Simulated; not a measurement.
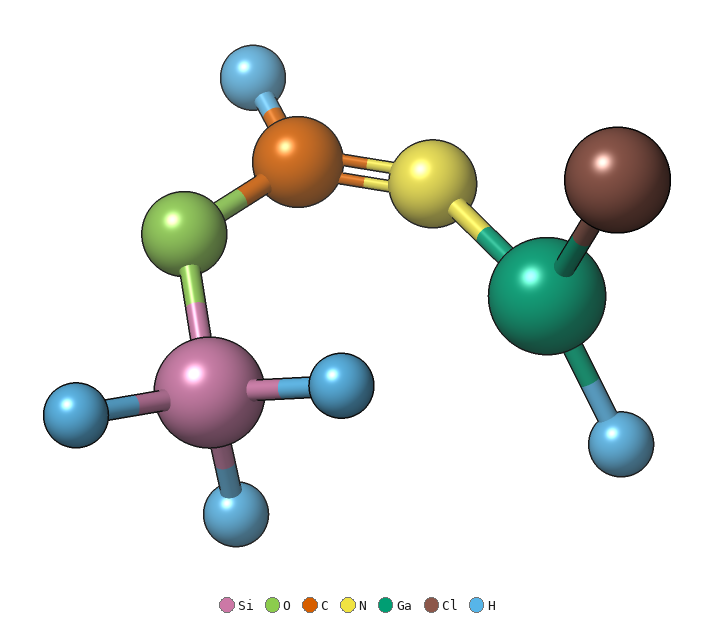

The picture shows the input geometry.

Input:

```yaml
crystal:
  periodic: [false, false, false]
  atoms:
    - {symbol: Si, position_ang: [-0.038257, -1.509997, -0.337622]}
    - {symbol: O, position_ang: [1.141902, -0.576175, -1.037691]}
    - {symbol: C, position_ang: [1.444803, 0.672277, -0.572121]}
    - {symbol: N, position_ang: [0.776396, 1.374973, 0.205225]}
    - {symbol: Ga, position_ang: [-0.897904, 1.268722, 0.951886]}
    - {symbol: Cl, position_ang: [-2.414473, 2.267671, -0.195594]}
    - {symbol: H, position_ang: [-1.300985, -0.724022, -0.107863]}
    - {symbol: H, position_ang: [-0.327880, -2.591662, -1.297801]}
    - {symbol: H, position_ang: [0.410337, -2.012432, 0.981181]}
    - {symbol: H, position_ang: [2.399434, 0.992838, -0.998280]}
    - {symbol: H, position_ang: [-1.193362, 0.837806, 2.408669]}
basis:
  gaussian: {orbitals: def2-SVP}
hamiltonian: {xc: {name: r2SCAN}}
md: {timestep: 0.5 fs, n_steps: 50, ensemble: nvt_nose_hoover, temperature: 300, initial_velocities: maxwell_boltzmann, seed: 140}
```

It was started with:

```sh
dft run in.yaml --threads 2 --pin off --events-out ev --progress --plain --max-ram 22528MiB --backend cpu
```

Output (its end):

```
mean field -77415.00516409 eV, -2844.9489660050 hartree, gradient 1.5e-5 eV, S^2 0.000000; 1 other end points of the search recorded, 0 dependent functions left out
the calculation of the forces begins
reference -77415.00517706 eV, -2844.9489664816 hartree; 44, 44 occupied and 91, 91 virtual orbitals, 1509 factors
md step    50: t =    25.00 fs  T =   170.2 K  F+E_penalty+E_count = -77415.00516409 eV  E_kin = 0.197945 eV  conserved = -77414.81115214 eV  (33 SCF iters)
Total energy: -77415.00517706 eV, -2844.9489664816 hartree
Atom 0 at    -0.007396    -1.587711    -0.325120 Å, force    -0.124294    -0.333718    -1.669450 eV/Å
Atom 1 at     1.138453    -0.562016    -1.058209 Å, force    -0.240789    -0.161647     0.426637 eV/Å
Atom 2 at     1.450481     0.701800    -0.591666 Å, force     0.330795     0.410596    -0.548030 eV/Å
Atom 3 at     0.751695     1.446039     0.141366 Å, force    -0.227800    -0.431422     0.470133 eV/Å
Atom 4 at    -0.914018     1.251932     0.987648 Å, force     0.256537     0.640451    -0.815451 eV/Å
Atom 5 at    -2.403693     2.326324    -0.234917 Å, force     0.314729    -0.409125     0.423627 eV/Å
Atom 6 at    -1.164279    -0.795550     0.228958 Å, force    -0.094456    -0.013959    -0.002450 eV/Å
Atom 7 at    -0.503958    -2.599547    -1.389675 Å, force     0.257968     0.904787     0.630332 eV/Å
Atom 8 at     0.621810    -2.348686     0.730400 Å, force     0.321515    -0.247729     0.774346 eV/Å
Atom 9 at     2.438070     1.030014    -1.048644 Å, force    -0.830414    -0.331994     0.407909 eV/Å
Atom 10 at    -1.198152     0.916142     2.471731 Å, force     0.036210    -0.026241    -0.097603 eV/Å
Dipole moment:     0.237789    -0.695782     0.199489 e Å
```

The calculation finished and met its thresholds.

Cost: the run behind this (11 atoms in its input) took 5.2 min (wall time) on 2 threads of AMD EPYC 7R13. The host was shared, so the time is rough. The program was a development build.
